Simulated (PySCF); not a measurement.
**Single-point calculation, with input and output: GeHClF2**

GeHClF2, computed with wB97X-V/3-21G, RKS (PySCF 2.14.0).

The geometry comes from this level: PBE0-D4/def2-TZVP.

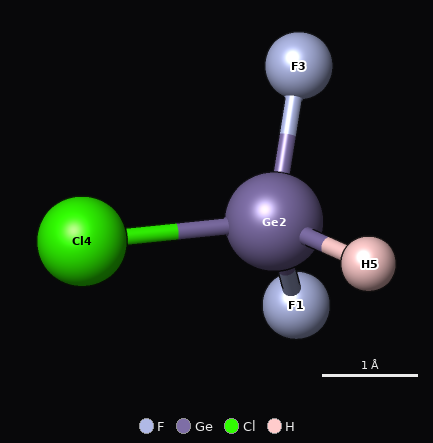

*The structure (ball-and-stick view, seen at a tilt; atoms are numbered from 1 in the order of the input). Sticks mark near contacts.*

Bond lengths as drawn: Cl–Ge 2.11 Å, F–Ge 1.71 Å and Ge–H 1.52 Å.

Input file (calc.py):
```python
from pyscf import gto, dft

mol = gto.M(
    atom='''
F        1.537600       0.699700      -0.229900
Ge       0.016700      -0.011800       0.110900
F       -1.125600       1.248800      -0.092800
Cl      -0.360000      -1.470300      -1.365500
H       -0.018800      -0.539900       1.536000
''',
    max_memory=1860,
    verbose=3,
    basis='3-21g',
    spin=0,
)

myscf = dft.RKS(mol)
myscf.xc = 'wb97x-v'
myscf.nlcgrids.level = 1
myscf.grids.level = 4
myscf.conv_tol = 1e-10
myscf.kernel()
if not myscf.converged:
    myscf = myscf.newton().run(myscf.mo_coeff, myscf.mo_occ)

etot = myscf.e_tot
print('Final energy', etot)
```

Run as:
```bash
OMP_NUM_THREADS=1 python calc.py
```

Log:
```
converged SCF energy = -2723.91660570865
Final energy -2723.9166057086454
```

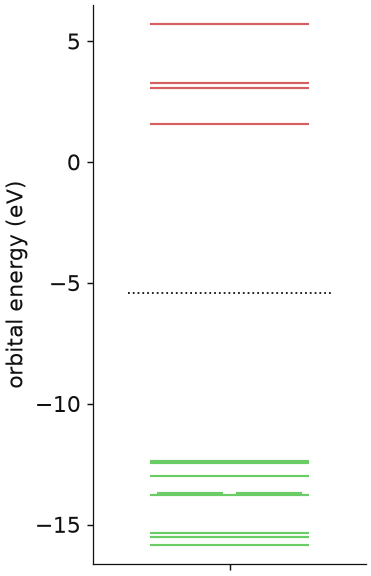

*Orbital energies near the frontier; the dotted line parts filled from empty levels, and levels within 0.02 eV of each other stand side by side.*

Highest filled −12.38 eV, lowest empty 1.59 eV, 13.97 eV apart.

Key numbers:

```json
{"quantity": "outcome", "value": "converged"}
{"quantity": "total energy", "value": "−2723.916606 hartree"}
{"quantity": "basis functions", "value": "55"}
{"quantity": "HOMO", "value": "−12.38 eV"}
{"quantity": "LUMO", "value": "1.59 eV"}
{"quantity": "dipole moment", "value": "2.53 D"}
{"quantity": "hardware", "value": "1 thread of Arm Neoverse V2, 24 GiB of memory available, shared host"}
{"quantity": "wall time", "value": "35 s"}
{"quantity": "peak memory", "value": "0.32 GiB"}
```
